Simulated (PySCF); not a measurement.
## What a change does: NMR shielding calculation on C$_{3}$H$_{6}$ClFSi

System: C$_{3}$H$_{6}$ClFSi.
Method of run A: GIAO PBE0/STO-3G NMR shielding, non-relativistic, gas phase (PySCF 2.14.0).

The geometry comes from this level: PBE0-D3(BJ)/def2-SVP. Text and figures count atoms from 1; the logs count them from 0 in places.

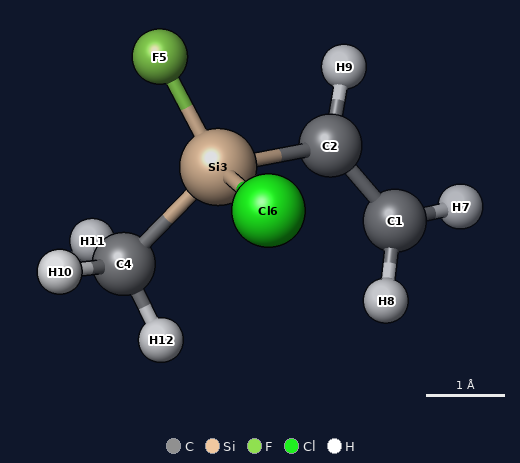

Figure 1. The structure (ball-and-stick view, seen at a tilt; atoms are numbered from 1 in the order of the input). Bond lengths as drawn: Cl–Si 2.07 Å, C–C 1.34 Å, C–H 1.10 Å, C–Si 1.85 Å and F–Si 1.62 Å.

### The input, run A
```
{"job": {"kind": "nmr", "xc": "PBE0", "basis": "STO-3G", "pop": true}, "charge": 0, "multiplicity": 1}
C     -1.910254    -0.655829    -0.358845
C     -1.199408    -0.176223     0.667646
Si     0.409146     0.724008     0.465353
C      1.728109    -0.216103    -0.431036
F      0.943456     1.088282     1.955820
Cl     0.096329     2.513140    -0.520056
H     -2.855105    -1.191547    -0.216819
H     -1.589483    -0.526752    -1.399288
H     -1.577695    -0.324202     1.687540
H      2.647268     0.384403    -0.503577
H      1.957361    -1.153125     0.098995
H      1.398411    -0.466242    -1.450960
```

The first line tells a small driver script what to run in PySCF; the rest is the geometry in Å.

Launched with:
```bash
OMP_NUM_THREADS=1 python <driver script> task.json out
```

Hardware: 1 CPU thread, shared host.

### Output (run A)
```
coarse grid: 11312 points
cycle   1  E = -955.7892448002  dE =  9.962e-02  |g| = 4.905e-01  |ddm| = 4.204e+00
cycle   2  E = -955.7770942458  dE =  1.215e-02  |g| = 6.065e-01  |ddm| = 1.817e+00
cycle   3  E = -955.8967341433  dE = -1.196e-01  |g| = 7.513e-02  |ddm| = 9.965e-01
cycle   4  E = -955.8989128575  dE = -2.179e-03  |g| = 2.269e-02  |ddm| = 1.698e-01
cycle   5  E = -955.8990389591  dE = -1.261e-04  |g| = 1.275e-02  |ddm| = 4.056e-02
cycle   6  E = -955.8990889262  dE = -4.997e-05  |g| = 2.143e-03  |ddm| = 1.780e-02
cycle   7  E = -955.8990904032  dE = -1.477e-06  |g| = 4.095e-04  |ddm| = 3.627e-03
final grid: 101136 points
cycle   8  E = -955.8454103723  dE = -5.306e-06  |g| = 3.338e-03  |ddm| = 1.216e-02
cycle   9  E = -955.8454114500  dE = -1.078e-06  |g| = 2.849e-03  |ddm| = 8.786e-03
cycle  10  E = -955.8454139773  dE = -2.527e-06  |g| = 3.706e-04  |ddm| = 4.145e-03
cycle  11  E = -955.8454140182  dE = -4.088e-08  |g| = 1.011e-04  |ddm| = 5.356e-04
cycle  12  E = -955.8454140213  dE = -3.076e-09  |g| = 1.673e-05  |ddm| = 1.431e-04
cycle  13  E = -955.8454140213  dE = -8.617e-11  |g| = 4.061e-06  |ddm| = 2.846e-05
converged SCF energy = -955.8454140213

GIAO shielding tensors (ppm)
atom      isotropic    diamagn.    paramagn.     s11        s22        s33       span
  0 C      116.650     253.021    -136.371     17.304    120.584    212.063    194.760
  1 C      124.443     254.452    -130.009     30.994    117.785    224.550    193.556
  2 Si     503.292     868.102    -364.811    450.955    493.277    565.643    114.687
  3 C      235.076     247.297     -12.220    230.195    235.102    239.932      9.737
  4 F      484.711     454.662      30.049    329.606    513.360    611.168    281.563
  5 Cl    1161.100    1130.606      30.493   1083.261   1182.909   1217.129    133.868
  6 H       26.528      29.381      -2.853     23.595     25.532     30.456      6.860
  7 H       26.850      32.590      -5.740     22.973     25.408     32.168      9.195
  8 H       26.619      30.522      -3.903     24.565     26.443     28.849      4.284
  9 H       31.868      29.450       2.418     26.115     29.165     40.324     14.208
 10 H       32.249      30.624       1.625     26.534     28.748     41.464     14.930
 11 H       31.885      31.298       0.588     26.324     29.348     39.985     13.662
```

The input of run B differs as follows (lines with − go, lines with + come):
```diff
-"basis": "STO-3G"
+"basis": "6-31G"
```

How does run B compare with run A?

The total energy of run B is 6941.3 kcal/mol lower, which measures the change of settings and not a stability. The HOMO goes from −5.93 to −8.42 eV. The LUMO goes from 2.54 to −0.87 eV. The dipole moment goes from 2.94 to 3.79 D. Of all shieldings, the largest change is that of Cl6, by −261.1 ppm. The SCF takes 12 iterations against 13. The basis functions go from 44 to 74.

### Output (run B)
```
coarse grid: 11312 points
cycle   1  E = -966.8562479170  dE =  5.780e-01  |g| = 6.513e-01  |ddm| = 3.119e+00
cycle   2  E = -966.8095766427  dE =  4.667e-02  |g| = 8.856e-01  |ddm| = 1.655e+00
cycle   3  E = -966.9521936593  dE = -1.426e-01  |g| = 1.148e-01  |ddm| = 9.312e-01
cycle   4  E = -966.9553008914  dE = -3.107e-03  |g| = 1.432e-02  |ddm| = 1.411e-01
cycle   5  E = -966.9553412800  dE = -4.039e-05  |g| = 4.895e-03  |ddm| = 1.606e-02
cycle   6  E = -966.9553479903  dE = -6.710e-06  |g| = 1.314e-03  |ddm| = 6.547e-03
final grid: 101136 points
cycle   7  E = -966.9071192411  dE = -8.165e-06  |g| = 6.653e-03  |ddm| = 1.488e-02
cycle   8  E = -966.9071133617  dE =  5.879e-06  |g| = 8.313e-03  |ddm| = 1.413e-02
cycle   9  E = -966.9071309653  dE = -1.760e-05  |g| = 1.374e-03  |ddm| = 8.182e-03
cycle  10  E = -966.9071314289  dE = -4.636e-07  |g| = 1.379e-04  |ddm| = 1.225e-03
cycle  11  E = -966.9071314336  dE = -4.705e-09  |g| = 6.132e-05  |ddm| = 2.146e-04
cycle  12  E = -966.9071314343  dE = -7.433e-10  |g| = 1.656e-05  |ddm| = 6.330e-05
converged SCF energy = -966.9071314343

GIAO shielding tensors (ppm)
atom      isotropic    diamagn.    paramagn.     s11        s22        s33       span
  0 C       62.291     256.071    -193.780    -55.796     58.669    184.001    239.797
  1 C       69.054     261.367    -192.313    -34.652     65.705    176.109    210.761
  2 Si     381.820     878.524    -496.704    346.625    378.259    420.577     73.952
  3 C      195.729     256.491     -60.761    187.935    191.050    208.204     20.270
  4 F      361.214     471.023    -109.809    326.047    351.209    406.386     80.339
  5 Cl     900.001    1148.645    -248.644    757.203    934.730   1008.070    250.867
  6 H       25.781      28.727      -2.946     22.987     25.579     28.776      5.790
  7 H       26.164      31.608      -5.445     21.784     25.456     31.251      9.467
  8 H       26.051      29.968      -3.917     24.965     25.238     27.951      2.986
  9 H       31.875      29.795       2.080     26.999     29.504     39.122     12.124
 10 H       32.120      30.598       1.523     27.235     29.128     39.997     12.763
 11 H       32.163      31.248       0.915     27.566     30.148     38.774     11.208
```

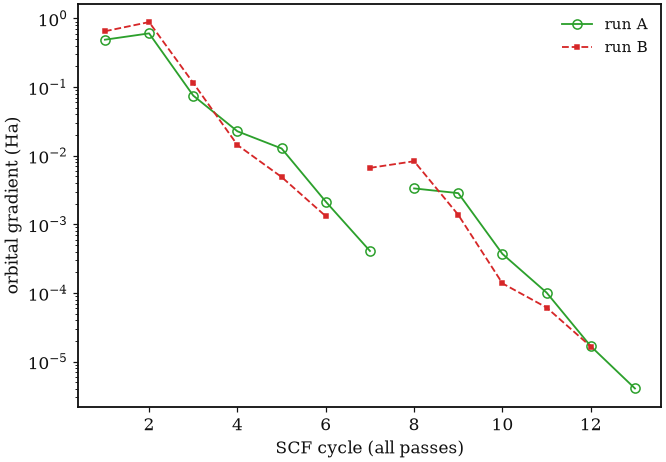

Figure 2. Convergence of the two runs: orbital gradient against the SCF cycle. A break in a curve parts two SCF passes (coarse and final grid). Run A takes 13 cycles in all, and run B takes 12.

### The two runs side by side

```tsv
quantity	run A	run B
outcome	converged	converged
total energy (hartree)	−955.845414	−966.907131
HOMO (eV)	−5.93	−8.42
LUMO (eV)	2.54	−0.87
dipole moment (D)	2.94	3.79
shielding of C1 (ppm)	116.7	62.3
shielding of C2 (ppm)	124.4	69.1
shielding of Si3 (ppm)	503.3	381.8
shielding of C4 (ppm)	235.1	195.7
shielding of F5 (ppm)	484.7	361.2
shielding of Cl6 (ppm)	1161.1	900.0
shielding of H7 (ppm)	26.5	25.8
SCF iterations	13	12
basis functions	44	74
wall time (shared host)	4.2 s	7.7 s
```

Hardware for the timed runs behind this: one thread of Arm Neoverse V1. The machines were shared with other jobs.
